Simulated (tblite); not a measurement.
Geometry relaxation, with input and output: Si3N3H8 (charge +1) (part 1 of 2)

Si3N3H8, charge +1, computed with GFN2-xTB geometry optimisation, gas phase (tblite 0.8.0).

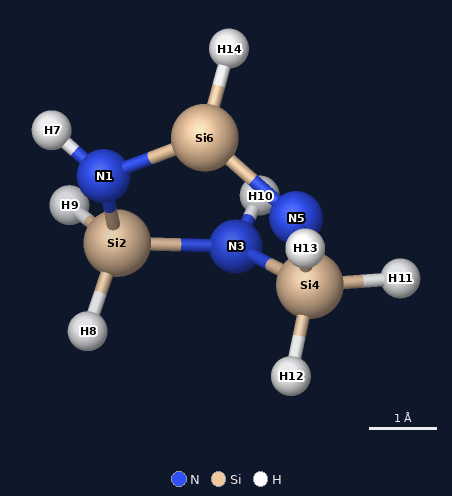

Figure 1. The structure as given in the input (ball-and-stick view, seen at a tilt; atoms are numbered from 1 in the order of the input). Bond lengths as drawn: H–N 1.00 to 1.04 Å, H–Si 1.40 to 1.44 Å and N–Si 1.81 to 1.83 Å.

**The input**
```
{"job": {"kind": "relax", "xc": "GFN2-xTB", "basis": "xTB"}, "charge": 1, "multiplicity": 1}
N     -0.010082    -0.059727     0.804427
Si    -0.331112    -1.847964     1.006942
N     -1.446433    -2.375608    -0.339389
Si    -0.912347    -2.025685    -2.028181
N     -0.595425    -0.242586    -2.226756
Si    -0.705476     0.727510    -0.678737
H     -0.067157     0.499645     1.679677
H      0.893099    -2.560579     0.888051
H     -0.927287    -2.089242     2.251086
H     -2.463163    -2.287014    -0.159502
H     -1.934755    -2.427014    -2.954495
H      0.299308    -2.736022    -2.328999
H      0.126250     0.023948    -2.865674
H     -1.880842     1.479720    -0.498372
```

The first line tells a small driver script what to run in tblite; the rest is the geometry in Å.

Launched with:
```bash
OMP_NUM_THREADS=1 python <driver script> task.json out
```

**Output**
```
step      E/eV     max force
  0    -482.26475    4.363
  1    -482.85791    1.756
  2    -483.08299    1.453
  3    -483.16412    0.925
  4    -483.33429    1.078
  5    -483.37507    0.822
  6    -483.41560    0.331
  7    -483.43196    0.375
  8    -483.45858    0.414
  9    -483.47090    0.403
 10    -483.48527    0.252
 11    -483.49906    0.332
 12    -483.51612    0.462
 13    -483.53646    0.432
 14    -483.55521    0.410
 15    -483.57031    0.397
 16    -483.58224    0.332
 17    -483.59236    0.291
 18    -483.60215    0.371
 19    -483.61423    0.370
 20    -483.62692    0.333
 21    -483.63606    0.284
 22    -483.64498    0.267
 23    -483.66039    0.454
 24    -483.68039    0.561
 25    -483.70398    0.454
 26    -483.72152    0.360
 27    -483.72712    0.560
 28    -483.73990    0.342
 29    -483.74955    0.330
 30    -483.76599    0.476
 31    -483.77465    0.220
 32    -483.78180    0.354
 33    -483.78826    0.380
 34    -483.79385    0.321
 35    -483.80279    0.230
 36    -483.80884    0.281
 37    -483.82035    0.263
 38    -483.82790    0.350
 39    -483.83203    0.170
 40    -483.83394    0.125
 41    -483.83529    0.107
 42    -483.83740    0.108
 43    -483.84042    0.124
 44    -483.84236    0.112
 45    -483.84381    0.089
 46    -483.84467    0.088
 47    -483.84549    0.073
 48    -483.84629    0.059
 49    -483.84676    0.042
 50    -483.84698    0.041
 51    -483.84714    0.036
 52    -483.84735    0.036
 53    -483.84761    0.041
 54    -483.84782    0.036
 55    -483.84794    0.023
 56    -483.84803    0.029
 57    -483.84813    0.028
 58    -483.84824    0.028
 59    -483.84838    0.032
 60    -483.84851    0.031
 61    -483.84861    0.026
 62    -483.84865    0.014
 63    -483.84867    0.011
 64    -483.84869    0.013
 65    -483.84873    0.020
 66    -483.84880    0.026
 67    -483.84887    0.022
 68    -483.84893    0.018
 69    -483.84898    0.019
 70    -483.84904    0.021
 71    -483.84912    0.025
 72    -483.84923    0.025
 73    -483.84935    0.026
 74    -483.84946    0.027
 75    -483.84956    0.022
 76    -483.84963    0.021
 77    -483.84967    0.019
 78    -483.84971    0.019
 79    -483.84976    0.022
 80    -483.84983    0.031
 81    -483.84990    0.029
 82    -483.84995    0.016
 83    -483.84996    0.008
 84    -483.84997    0.006
```

**Trajectory as extended XYZ (Å, eV, eV/Å), 29 frames, from step=0 to step=84**
```
14
Properties=species:S:1:pos:R:3:forces:R:3 step=0 energy=-482.26475
N    -0.0101   -0.0597    0.8044   -1.6150   1.4860  -1.7840
Si   -0.3311   -1.8480    1.0069   -0.9570  -0.0930  -2.0070
N    -1.4464   -2.3756   -0.3394    0.8830   1.5100  -0.0870
Si   -0.9123   -2.0257   -2.0282   -0.5280  -0.2820   1.1640
N    -0.5954   -0.2426   -2.2268   -0.3160   1.4110   3.5990
Si   -0.7055    0.7275   -0.6787    1.5970  -4.0570  -0.1690
H    -0.0672    0.4996    1.6797    0.2330  -0.5670  -0.8820
H     0.8931   -2.5606    0.8881    0.7090  -0.1920  -0.3010
H    -0.9273   -2.0892    2.2511   -0.7710   0.0150   1.1100
H    -2.4632   -2.2870   -0.1595    1.0950  -0.2150  -0.1740
H    -1.9348   -2.4270   -2.9545   -0.4640   0.1690  -0.1270
H     0.2993   -2.7360   -2.3290    0.4910  -0.0840   0.1410
H     0.1262    0.0239   -2.8657    0.1720   0.0200  -0.4350
H    -1.8808    1.4797   -0.4984   -0.5290   0.8790  -0.0480
14
Properties=species:S:1:pos:R:3:forces:R:3 step=3 energy=-483.16412
N    -0.0748   -0.0310    0.7524   -0.3380  -0.8470   0.1320
Si   -0.3607   -1.8525    0.9578    0.2200  -0.0290   0.4670
N    -1.4158   -2.3077   -0.3484    0.1910   0.5460  -0.1640
Si   -0.9284   -2.0359   -1.9967    0.1630   0.0430  -0.3700
N    -0.5709   -0.2125   -2.1235    0.3380  -0.8290   0.1930
Si   -0.6917    0.6166   -0.6693   -0.7850   0.4620   0.1600
H    -0.0558    0.4757    1.6317    0.1470  -0.0210  -0.2700
H     0.9147   -2.5603    0.8716   -0.0420   0.2240  -0.2340
H    -0.9541   -2.0808    2.2753   -0.1630   0.2320  -0.2370
H    -2.4123   -2.2991   -0.1667    0.2370  -0.1870  -0.0100
H    -1.9543   -2.4137   -2.9540   -0.1880   0.2730   0.1490
H     0.3157   -2.7334   -2.3180    0.0350   0.1490   0.2170
H     0.0990    0.0173   -2.8540   -0.3700   0.0190   0.1760
H    -1.8661    1.4966   -0.5083    0.5560  -0.0360  -0.2100
14
Properties=species:S:1:pos:R:3:forces:R:3 step=6 energy=-483.41560
N    -0.1569   -0.1088    0.7503    0.0360   0.2700   0.1880
Si   -0.3476   -1.8732    0.9878   -0.0860  -0.2070  -0.0740
N    -1.3777   -2.2013   -0.3682   -0.1540  -0.1640   0.0260
Si   -0.9130   -2.0448   -2.0290   -0.0230  -0.3010   0.1290
N    -0.5080   -0.3032   -2.0448    0.1770   0.0750  -0.2420
Si   -0.7540    0.5836   -0.6509   -0.1340   0.1330   0.0280
H    -0.0236    0.4576    1.5721    0.1420   0.0080   0.1640
H     0.9276   -2.5299    0.8288    0.2280  -0.0230  -0.0730
H    -0.9996   -2.0450    2.2635   -0.2090  -0.0030   0.1150
H    -2.3549   -2.3393   -0.1720    0.0270  -0.2140  -0.0170
H    -1.9968   -2.3644   -2.9335   -0.1510   0.1500   0.0340
H     0.3384   -2.7173   -2.2843    0.2380  -0.1610  -0.0410
H     0.0308    0.0225   -2.8296   -0.0960   0.1320  -0.1500
H    -1.8200    1.5428   -0.5402    0.0030   0.3040  -0.0890
14
Properties=species:S:1:pos:R:3:forces:R:3 step=9 energy=-483.47090
N    -0.1811   -0.1074    0.7664   -0.0580   0.0610  -0.0100
Si   -0.3480   -1.8999    0.9955   -0.0180   0.2570  -0.0310
N    -1.3800   -2.1944   -0.3687    0.0220  -0.2520  -0.0080
Si   -0.9019   -2.0789   -2.0317    0.0870   0.0990   0.0780
N    -0.4741   -0.3258   -2.0369   -0.0020   0.1370   0.0670
Si   -0.7761    0.5774   -0.6500   -0.1550   0.1300   0.0340
H     0.0066    0.4567    1.5825    0.0520  -0.0430   0.0090
H     0.9559   -2.5197    0.8063   -0.0500   0.0460   0.0330
H    -1.0400   -2.0343    2.2683   -0.0250  -0.0700  -0.0930
H    -2.3454   -2.3847   -0.1739   -0.0940  -0.2250   0.0010
H    -2.0291   -2.3275   -2.9198    0.0520   0.0780   0.1110
H     0.3729   -2.7335   -2.2785   -0.0300  -0.1170  -0.0420
H    -0.0010    0.0445   -2.8474   -0.1440   0.0350  -0.0360
H    -1.8142    1.6070   -0.5619    0.3620  -0.1370  -0.1120
14
Properties=species:S:1:pos:R:3:forces:R:3 step=12 energy=-483.51612
N    -0.2088   -0.0898    0.7765   -0.0410  -0.1130   0.0120
Si   -0.3531   -1.8823    0.9930   -0.0370  -0.0270   0.0030
N    -1.3833   -2.2387   -0.3657    0.0810  -0.0780   0.0600
Si   -0.8792   -2.0891   -2.0191    0.0300   0.1780  -0.0030
N    -0.4517   -0.3176   -2.0221   -0.0800  -0.1310   0.0190
Si   -0.8003    0.5847   -0.6463    0.4400  -0.1310  -0.0550
H     0.0386    0.4500    1.5948   -0.0490   0.0010  -0.1210
H     0.9659   -2.5014    0.7968   -0.2700   0.1770   0.0970
H    -1.0753   -2.0398    2.2553    0.0890  -0.0400  -0.1890
H    -2.3482   -2.4613   -0.1770    0.1460  -0.1540  -0.0360
H    -2.0415   -2.2846   -2.8880    0.1980   0.0440   0.1270
H     0.3925   -2.7673   -2.2829   -0.2220   0.0420  -0.0060
H    -0.0510    0.0689   -2.8677   -0.1870  -0.0220   0.1350
H    -1.7601    1.6479   -0.5976   -0.1000   0.2540  -0.0420
14
Properties=species:S:1:pos:R:3:forces:R:3 step=15 energy=-483.57031
N    -0.2540   -0.0872    0.7908    0.0700   0.0060  -0.0120
Si   -0.3710   -1.8640    0.9885   -0.1640  -0.2920  -0.0130
N    -1.3701   -2.3012   -0.3589    0.0310   0.0750  -0.0680
Si   -0.8483   -2.0788   -1.9979   -0.1270  -0.1680   0.0830
N    -0.4300   -0.3264   -1.9969   -0.0280   0.0060  -0.0440
Si   -0.7843    0.5949   -0.6439    0.1710   0.3590   0.0050
H     0.0721    0.4400    1.5857   -0.0880   0.0750  -0.0200
H     0.9421   -2.4505    0.7987    0.1050   0.0300   0.0800
H    -1.1105   -2.0534    2.2132   -0.0730  -0.0560   0.1800
H    -2.3227   -2.5874   -0.1871    0.2300  -0.0870  -0.0350
H    -2.0293   -2.2214   -2.8285   -0.0090  -0.0320  -0.1100
H     0.3831   -2.8031   -2.2887   -0.0730   0.0740  -0.0300
H    -0.1502    0.0942   -2.8710   -0.0820  -0.0600  -0.0110
H    -1.6822    1.7238   -0.6540    0.0370   0.0710  -0.0050
14
Properties=species:S:1:pos:R:3:forces:R:3 step=18 energy=-483.60215
N    -0.2775   -0.0888    0.7943    0.0690   0.0450  -0.0700
Si   -0.3995   -1.8852    0.9920    0.1730   0.2390   0.2250
N    -1.3554   -2.3341   -0.3616   -0.1340  -0.0440   0.0780
Si   -0.8422   -2.0874   -1.9819   -0.0330   0.1770  -0.2650
N    -0.4220   -0.3313   -1.9777   -0.0450   0.2620  -0.0550
Si   -0.7405    0.6425   -0.6440   -0.0070  -0.0510   0.0070
H     0.0810    0.4430    1.5764   -0.1490  -0.0710  -0.0440
H     0.9407   -2.4094    0.8129    0.1180  -0.0370   0.1140
H    -1.1478   -2.0714    2.2109   -0.0790  -0.0590   0.1740
H    -2.2778   -2.6937   -0.1986   -0.0310  -0.1310  -0.0040
H    -2.0253   -2.1820   -2.8054   -0.1360  -0.0880  -0.2080
H     0.3681   -2.8179   -2.2976    0.1000  -0.0010  -0.0750
H    -0.2332    0.1015   -2.8754   -0.0680  -0.1910   0.1050
H    -1.6240    1.7935   -0.6941    0.2220  -0.0500   0.0180
14
Properties=species:S:1:pos:R:3:forces:R:3 step=21 energy=-483.63606
N    -0.2745   -0.0877    0.7822    0.0670  -0.0370   0.0830
Si   -0.4079   -1.8811    1.0161    0.0020   0.0040  -0.0300
N    -1.3492   -2.3533   -0.3583    0.0050   0.0780   0.0560
Si   -0.8517   -2.0729   -1.9915   -0.0660   0.0130   0.0760
N    -0.4350   -0.3118   -1.9668   -0.0540  -0.1400  -0.1380
Si   -0.6986    0.6811   -0.6429   -0.1180  -0.2550  -0.0360
H     0.0585    0.4443    1.5709   -0.0760  -0.0110   0.1150
H     0.9535   -2.3881    0.8484   -0.0920   0.0270   0.1630
H    -1.1753   -2.0949    2.2381    0.0970   0.0510  -0.1160
H    -2.2499   -2.7782   -0.2064    0.1320  -0.0390   0.0030
H    -2.0353   -2.1777   -2.8285    0.0090  -0.0350  -0.0770
H     0.3597   -2.8183   -2.3171   -0.0450   0.1340  -0.0550
H    -0.2888    0.0850   -2.8816    0.0040   0.0340  -0.0800
H    -1.5610    1.8327   -0.7125    0.1340   0.1770   0.0350
14
Properties=species:S:1:pos:R:3:forces:R:3 step=24 energy=-483.68039
N    -0.2650   -0.0992    0.7766   -0.0170   0.1730   0.1280
Si   -0.4160   -1.8706    1.0481   -0.1590  -0.2820  -0.2700
N    -1.3376   -2.3534   -0.3448   -0.1780   0.0020  -0.1600
Si   -0.8807   -2.0512   -1.9974   -0.1370  -0.5250   0.1410
N    -0.4635   -0.3145   -1.9731   -0.0510   0.0340  -0.2680
Si   -0.6735    0.6791   -0.6458   -0.2380   0.2550  -0.0160
H     0.0081    0.4409    1.5820   -0.0270   0.0300   0.1230
H     0.9538   -2.3500    0.9368    0.0480  -0.0610   0.1350
H    -1.1971   -2.1146    2.2521    0.0440   0.0970  -0.0690
H    -2.1731   -2.9133   -0.2160    0.3590   0.1270   0.0600
H    -2.0493   -2.1775   -2.8773    0.1690   0.0060   0.1820
H     0.3370   -2.7847   -2.3558   -0.1230   0.1510  -0.0320
H    -0.3755    0.0658   -2.9026    0.0440   0.1310  -0.0230
H    -1.4231    1.9226   -0.7328    0.2660  -0.1370   0.0680
14
Properties=species:S:1:pos:R:3:forces:R:3 step=27 energy=-483.72712
N    -0.2522   -0.0905    0.7781   -0.2300  -0.0010   0.0120
Si   -0.4306   -1.8716    1.0457    0.1070   0.0850  -0.0120
N    -1.3448   -2.3556   -0.3434    0.2860   0.3560  -0.1220
Si   -0.9233   -2.0682   -1.9931    0.1300   0.1170  -0.2120
N    -0.5209   -0.3136   -2.0049   -0.1670  -0.0020   0.2190
Si   -0.6692    0.6761   -0.6567    0.1610  -0.0750  -0.0470
H    -0.0562    0.4413    1.6173   -0.0400  -0.0240  -0.1430
H     0.9491   -2.3271    1.0540    0.1040  -0.1150   0.0000
H    -1.1991   -2.1214    2.2506   -0.1090   0.0880  -0.0010
H    -2.0708   -3.0222   -0.2125   -0.3410  -0.4030   0.1860
H    -2.0416   -2.1919   -2.9119   -0.1590  -0.0640   0.1020
H     0.2985   -2.7296   -2.4045    0.1750  -0.1130  -0.0490
H    -0.4358    0.0654   -2.9354    0.0160   0.1110   0.0290
H    -1.2585    1.9881   -0.7333    0.0670   0.0410   0.0370
14
Properties=species:S:1:pos:R:3:forces:R:3 step=30 energy=-483.76599
N    -0.3103   -0.0908    0.7797   -0.0710  -0.0300   0.0070
Si   -0.4368   -1.8689    1.0449   -0.0620  -0.0960   0.0140
N    -1.3475   -2.3676   -0.3527   -0.0930  -0.3140   0.1030
Si   -0.9161   -2.0721   -2.0074   -0.0220   0.0110   0.0810
N    -0.5454   -0.3134   -1.9931   -0.1110   0.0210  -0.1440
Si   -0.6572    0.6912   -0.6604    0.0990   0.0370   0.0430
H    -0.0701    0.4351    1.6066   -0.0460   0.0470   0.0010
H     0.9599   -2.3048    1.1016   -0.0930  -0.0390  -0.0180
H    -1.2438   -2.1144    2.2381    0.0310   0.0930  -0.1380
H    -1.9895   -3.1446   -0.2031    0.3190   0.3460  -0.0670
H    -2.0660   -2.1703   -2.8887   -0.1230  -0.1080   0.0350
H     0.3067   -2.7330   -2.4320    0.0870  -0.0340  -0.0490
H    -0.5210    0.0823   -2.9236    0.0400   0.0380   0.0890
H    -1.1182    2.0507   -0.7598    0.0460   0.0300   0.0420
14
Properties=species:S:1:pos:R:3:forces:R:3 step=33 energy=-483.78826
N    -0.3531   -0.0932    0.7809    0.0460  -0.0130  -0.0290
Si   -0.4442   -1.8735    1.0379    0.0680   0.0530   0.0490
N    -1.3441   -2.3844   -0.3566    0.3680   0.0890  -0.0410
Si   -0.9270   -2.0754   -2.0159   -0.0190  -0.0680   0.0020
N    -0.6083   -0.3097   -2.0019   -0.0020   0.0650   0.2370
Si   -0.6315    0.7008   -0.6655    0.0150  -0.0940  -0.0270
H    -0.1148    0.4376    1.6050   -0.0450   0.0110   0.0380
H     0.9517   -2.3023    1.1691   -0.1000  -0.0080  -0.0980
H    -1.2613   -2.0949    2.2144   -0.1170   0.0170   0.0700
H    -1.8908   -3.2105   -0.1926   -0.1220  -0.1290  -0.0800
H    -2.0919   -2.1923   -2.8787   -0.0760  -0.1170   0.0480
H     0.3077   -2.7164   -2.4712   -0.0660   0.0570   0.0290
H    -0.5683    0.1019   -2.9175    0.0130   0.0720  -0.2110
H    -0.9794    2.0915   -0.7574    0.0370   0.0660   0.0150
14
Properties=species:S:1:pos:R:3:forces:R:3 step=36 energy=-483.80884
N    -0.3656   -0.0959    0.7738    0.0510   0.0840   0.0510
Si   -0.4513   -1.8685    1.0540   -0.1190   0.0480   0.0610
N    -1.2983   -2.4187   -0.3554    0.1640  -0.0460  -0.0890
Si   -0.9531   -2.0727   -2.0210    0.0040   0.0720  -0.0880
N    -0.6697   -0.2888   -2.0000    0.0280  -0.1040  -0.2590
Si   -0.5889    0.7198   -0.6697   -0.1120   0.0610  -0.0150
H    -0.1796    0.4422    1.6076   -0.0150  -0.0120   0.0410
H     0.9280   -2.2916    1.2347    0.1410  -0.0540  -0.0820
H    -1.2936   -2.0885    2.2148   -0.1240   0.0370   0.0460
H    -1.7895   -3.2861   -0.2085   -0.0590  -0.0090  -0.0380
H    -2.1220   -2.2370   -2.8828    0.0190  -0.0390   0.1650
H     0.2844   -2.6835   -2.5107   -0.0400   0.0670   0.0180
H    -0.6272    0.1090   -2.9317   -0.0170  -0.0250   0.1660
H    -0.8291    2.1397   -0.7549    0.0780  -0.0800   0.0230
14
Properties=species:S:1:pos:R:3:forces:R:3 step=39 energy=-483.83203
N    -0.4010   -0.0856    0.7747    0.0470  -0.0020   0.0000
Si   -0.4662   -1.8558    1.0704   -0.0570  -0.1250  -0.0080
N    -1.2083   -2.4698   -0.3709   -0.0620  -0.0160   0.0320
Si   -0.9630   -2.0718   -2.0384    0.0140   0.0860   0.0540
N    -0.7245   -0.2791   -2.0076    0.0470  -0.0410  -0.0370
Si   -0.5782    0.7272   -0.6777   -0.0450   0.0540   0.0050
H    -0.2323    0.4457    1.6148   -0.0020   0.0680   0.0500
H     0.9133   -2.2989    1.2551    0.0200   0.0550   0.0020
H    -1.3615   -2.0530    2.2026   -0.0170   0.0330  -0.0350
H    -1.6944   -3.3429   -0.2328    0.0040   0.0380  -0.0050
H    -2.1710   -2.2923   -2.8230   -0.0010   0.0120   0.0620
H     0.2748   -2.6526   -2.5423    0.0620   0.0540  -0.1110
H    -0.6809    0.1392   -2.9269   -0.0390  -0.0480   0.0000
H    -0.6622    2.1690   -0.7479    0.0290  -0.1680  -0.0080
```

The GFN2-xTB geometry optimisation behind this (14 atoms in its input) took 2.6 s (wall time) on one thread of Arm Neoverse V1. The host was shared with other jobs.
